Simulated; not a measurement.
# AlF2H: molecular dynamics, part 2 of 2

The plan is to follow the molecule's vibrations and see whether its bonds hold. The start is relaxed first. Runs: 166 steps of 0.5 fs at constant energy, with velocities drawn for 500 K; 166 steps of 0.25 fs under a Langevin thermostat at 50 K; 166 steps of 0.5 fs under a Nosé-Hoover thermostat at 700 K.

RKS BHLYP/def2-SVPD. Earlier steps stand in the parts before.

**11. Run 3**

166 steps of 0.5 fs under a Nosé-Hoover thermostat at 700 K, starting from the last frame of an earlier run, with new velocities.

input.yaml

```yaml
crystal:
  periodic: [false, false, false]
  atoms:
    - { symbol: Al, position_ang: [0.008775, 0.050684, 0.005182] }
    - { symbol: H, position_ang: [-0.03276, 0.490658, 1.486001] }
    - { symbol: F, position_ang: [1.389451, 0.049486, -0.895393] }
    - { symbol: F, position_ang: [-1.412221, -0.10786, -0.832145] }
basis:
  gaussian: { orbitals: def2-SVPD }
hamiltonian:
  xc: { name: BHLYP }
md:
  timestep: 0.5
  n_steps: 166
  ensemble: nvt_nose_hoover
  temperature: 700.0
  initial_velocities: maxwell_boltzmann
  seed: 268035
  nose_hoover: { tau: 50.0, chain_length: 3 }
```

The run is started by

```
$ dft run input.yaml --threads 2 --pin off --max-ram 3072MiB --backend cpu --events-out ev --progress --plain --runs-dir out
```

The log of the run (excerpt; [...] marks lines left out):

```text
Warning: RAYON_NUM_THREADS=2 ignored (pool sized by the plan → 2); use --threads N
[...]
Functional definition: BHLYP
[...]
759 factors; integrals over basis functions are off by at most 4.8e-4 eV
[...]
mean field -12042.96471720 eV, -442.5707903426 hartree, gradient 5.4e-5 eV, S^2 0.000000; 0 other end points of the search recorded, 0 dependent functions left out
[...]
reference -12042.96487575 eV, -442.5707961692 hartree; 16, 16 occupied and 62, 62 virtual orbitals, 759 factors
md step     0: t =     0.00 fs  T =   700.0 K  F+E_penalty+E_count = -12042.96471720 eV  E_kin = 0.180964 eV  conserved = -12042.78375321 eV  (22 SCF iters)
[...]
md step    21: t =    10.50 fs  T =   249.0 K  F+E_penalty+E_count = -12042.84746291 eV  E_kin = 0.064374 eV  conserved = -12042.78359715 eV  (23 SCF iters)
[...]
md step    42: t =    21.00 fs  T =   604.4 K  F+E_penalty+E_count = -12042.93435262 eV  E_kin = 0.156249 eV  conserved = -12042.78373555 eV  (23 SCF iters)
[...]
md step    63: t =    31.50 fs  T =   144.6 K  F+E_penalty+E_count = -12042.80630207 eV  E_kin = 0.037369 eV  conserved = -12042.78355569 eV  (23 SCF iters)
[...]
md step    82: t =    41.00 fs  T =   693.0 K  F+E_penalty+E_count = -12042.93535524 eV  E_kin = 0.179156 eV  conserved = -12042.78373280 eV  (24 SCF iters)
md step    83: t =    41.50 fs  T =   714.5 K  F+E_penalty+E_count = -12042.93943779 eV  E_kin = 0.184715 eV  conserved = -12042.78373340 eV  (23 SCF iters)
```

**12. The log goes on: dynamics from the last frame of an earlier run**

The log, continued (excerpt; [...] marks lines left out):

```text
md step    84: t =    42.00 fs  T =   731.0 K  F+E_penalty+E_count = -12042.94218213 eV  E_kin = 0.188989 eV  conserved = -12042.78373225 eV  (23 SCF iters)
[...]
md step   104: t =    52.00 fs  T =   418.0 K  F+E_penalty+E_count = -12042.83259151 eV  E_kin = 0.108048 eV  conserved = -12042.78357436 eV  (24 SCF iters)
[...]
md step   124: t =    62.00 fs  T =   743.4 K  F+E_penalty+E_count = -12042.88556747 eV  E_kin = 0.192173 eV  conserved = -12042.78366910 eV  (23 SCF iters)
[...]
md step   144: t =    72.00 fs  T =   588.1 K  F+E_penalty+E_count = -12042.79187080 eV  E_kin = 0.152041 eV  conserved = -12042.78350824 eV  (24 SCF iters)
[...]
md step   164: t =    82.00 fs  T =  1169.7 K  F+E_penalty+E_count = -12042.87798408 eV  E_kin = 0.302395 eV  conserved = -12042.78368175 eV  (24 SCF iters)
[...]
md step   165: t =    82.50 fs  T =  1178.7 K  F+E_penalty+E_count = -12042.87584672 eV  E_kin = 0.304711 eV  conserved = -12042.78368067 eV  (24 SCF iters)
[...]
md step   166: t =    83.00 fs  T =  1179.7 K  F+E_penalty+E_count = -12042.87166844 eV  E_kin = 0.304966 eV  conserved = -12042.78367664 eV  (23 SCF iters)
Total energy: -12042.87182674 eV, -442.5673766811 hartree
Atom 0 at    -0.002990     0.086083    -0.083478 Å, force     0.555425    -0.339654     1.000655 eV/Å
Atom 1 at    -0.168685     0.092434     1.459940 Å, force     0.362712     0.201306     0.023737 eV/Å
Atom 2 at     1.472038     0.044887    -0.843683 Å, force    -0.350869     0.128150    -0.099019 eV/Å
Atom 3 at    -1.470888    -0.132406    -0.756557 Å, force    -0.567269     0.010198    -0.925374 eV/Å
Dipole moment:     0.039590     0.131733     0.167012 e Å
```

It took 2.5 min on 2 threads of Arm Neoverse V1, shared host; peak memory 0.13 GiB.

**13. Frames and traces**

One step in 7; energies are changes from step 0:

| time (fs) | T (K) | potential energy change (meV/atom) | conserved energy change (meV/atom) |
| --- | --- | --- | --- |
| 0.0 | 700 | 0.0 | 0.00 |
| 3.5 | 644 | 3.7 | 0.01 |
| 7.0 | 425 | 17.8 | 0.03 |
| 10.5 | 249 | 29.3 | 0.04 |
| 14.0 | 254 | 29.1 | 0.04 |
| 17.5 | 426 | 18.4 | 0.02 |
| 21.0 | 604 | 7.6 | 0.00 |
| 24.5 | 584 | 9.9 | 0.00 |
| 28.0 | 349 | 25.9 | 0.02 |
| 31.5 | 145 | 39.6 | 0.05 |
| 35.0 | 229 | 34.6 | 0.04 |
| 38.5 | 522 | 16.8 | 0.01 |
| 42.0 | 731 | 5.6 | 0.01 |
| 45.5 | 712 | 9.7 | 0.02 |
| 49.0 | 544 | 23.1 | 0.04 |
| 52.5 | 406 | 34.1 | 0.05 |
| 56.0 | 423 | 35.0 | 0.05 |
| 59.5 | 599 | 26.3 | 0.03 |
| 63.0 | 786 | 18.3 | 0.02 |
| 66.5 | 813 | 21.6 | 0.02 |
| 70.0 | 664 | 35.9 | 0.05 |
| 73.5 | 583 | 45.2 | 0.07 |
| 77.0 | 790 | 36.4 | 0.05 |
| 80.5 | 1099 | 22.9 | 0.02 |
| 83.0 | 1180 | 23.3 | 0.02 |

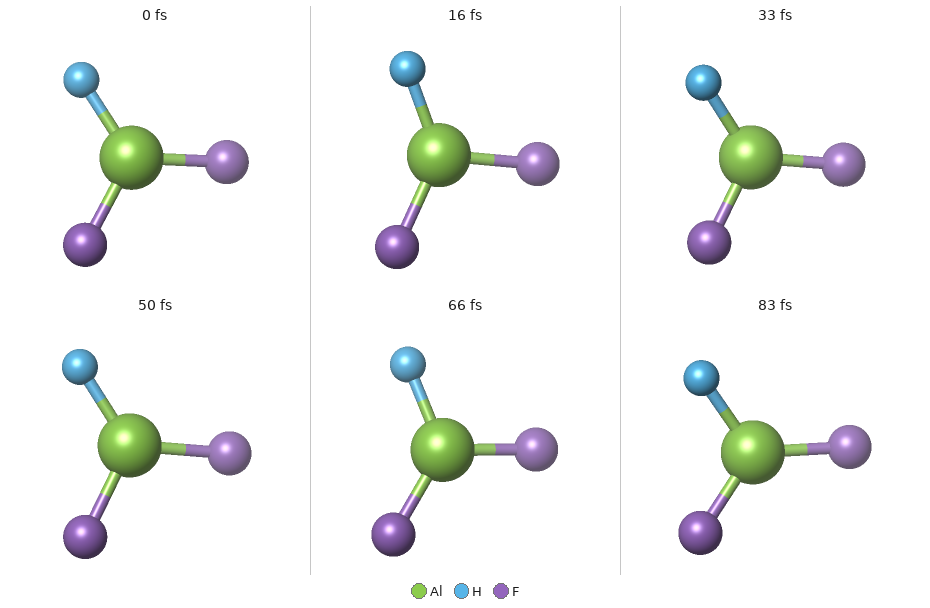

Six frames of the run, seen from a chosen angle. Sticks join atoms within a bonding distance in each frame.

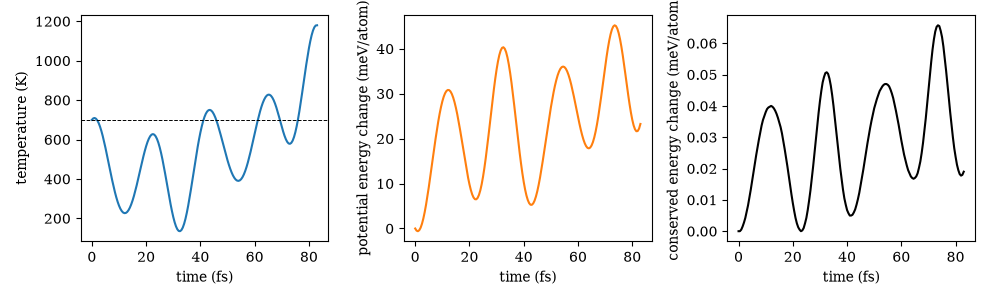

Traces against time; each panel has its own scale. The dashed line is the set temperature.

**14. Snapshots as a file**

Extended XYZ, with forces in eV/Å:

```xyz
4
time_fs=10.5 T=249 dE=0.1173
Al   -0.002    0.074    0.058    0.423   -0.085   -1.982
H     0.218    0.334    1.577   -0.315   -0.090   -0.152
F     1.403    0.040   -0.930   -1.262    0.001    0.975
F    -1.423   -0.123   -0.877    1.154    0.174    1.159
4
time_fs=21.0 T=604 dE=0.0304
Al    0.000    0.095    0.041    0.249   -0.573   -0.620
H     0.189    0.095    1.581   -0.251    0.168   -0.055
F     1.358    0.030   -0.918   -0.071    0.188    0.203
F    -1.379   -0.130   -0.866    0.073    0.217    0.472
4
time_fs=31.0 T=159 dE=0.1543
Al    0.009    0.096    0.006   -0.472   -0.363    1.993
H    -0.060    0.013    1.543    0.154    0.253    0.144
F     1.315    0.029   -0.898    2.162    0.158   -1.143
F    -1.336   -0.127   -0.833   -1.844   -0.048   -0.993
4
time_fs=41.5 T=715 dE=0.0253
Al    0.005    0.082    0.028    0.008   -0.225   -0.019
H    -0.190    0.173    1.570    0.358    0.095   -0.114
F     1.363    0.037   -0.924    0.069    0.116    0.375
F    -1.373   -0.124   -0.841   -0.435    0.014   -0.242
4
time_fs=52.0 T=418 dE=0.1321
Al    0.001    0.059    0.052    0.230    0.257   -2.186
H     0.006    0.443    1.557    0.022   -0.197   -0.112
F     1.427    0.052   -0.935   -1.569   -0.105    1.287
F    -1.440   -0.120   -0.862    1.317    0.045    1.011
4
time_fs=62.0 T=743 dE=0.0792
Al    0.004    0.045    0.004   -0.003    0.645   -0.900
H     0.239    0.545    1.446   -0.351   -0.246    0.191
F     1.419    0.062   -0.886   -0.462   -0.291    0.071
F    -1.450   -0.115   -0.838    0.816   -0.108    0.638
4
time_fs=72.5 T=580 dE=0.1771
Al    0.005    0.053   -0.079   -0.408    0.656    2.797
H     0.168    0.396    1.436   -0.280   -0.152   -0.071
F     1.396    0.059   -0.828    2.296   -0.180   -1.738
F    -1.424   -0.115   -0.777   -1.608   -0.324   -0.987
4
time_fs=83.0 T=1180 dE=0.0930
Al   -0.003    0.086   -0.084    0.555   -0.340    1.001
H    -0.169    0.092    1.460    0.363    0.201    0.024
F     1.472    0.045   -0.844   -0.351    0.128   -0.099
F    -1.471   -0.132   -0.757   -0.567    0.010   -0.925
```

On run 3: Against a set 700 K the second half averages 691 K with a spread of 198 K. The conserved energy strays from its start by at most 0.07 meV/atom, 0.2 % of the mean kinetic energy, so a step of 0.5 fs is short enough over this time. No bond forms or breaks.

**15. Outcome**

What follows sums up all 2 parts.

| quantity | value |
| --- | --- |
| relaxation of the start | 4 moves, 0.045 eV lower |
| run 1: length | 166 steps of 0.5 fs |
| run 1: temperature, first and last step | 500 and 116 K |
| run 1: temperature, second half | mean 241 K, from 111 to 369 K |
| run 1: potential energy, second half | +17 meV/atom from this run's first step |
| run 1: largest change of the total energy | 0.02 meV/atom |
| run 1: bonds formed or broken | 0 |
| run 2: length | 166 steps of 0.25 fs |
| run 2: temperature, first and last step | 38 and 124 K |
| run 2: temperature, second half | mean 109 K, from 67 to 178 K |
| run 2: potential energy, second half | -10 meV/atom from this run's first step |
| run 2: bonds formed or broken | 0 |
| run 3: length | 166 steps of 0.5 fs |
| run 3: temperature, first and last step | 700 and 1180 K |
| run 3: temperature, second half | mean 691 K, from 390 to 1180 K |
| run 3: potential energy, second half | +27 meV/atom from this run's first step |
| run 3: largest change of the conserved energy | 0.07 meV/atom |
| run 3: bonds formed or broken | 0 |

What this shows: Mean temperatures of the second halves: 241 K, 109 K, 691 K. No bond formed or broke in any run. Averages from a run of 83 fs with 4 atoms are rough. The nuclei move classically, without zero-point motion, which matters most for hydrogen.
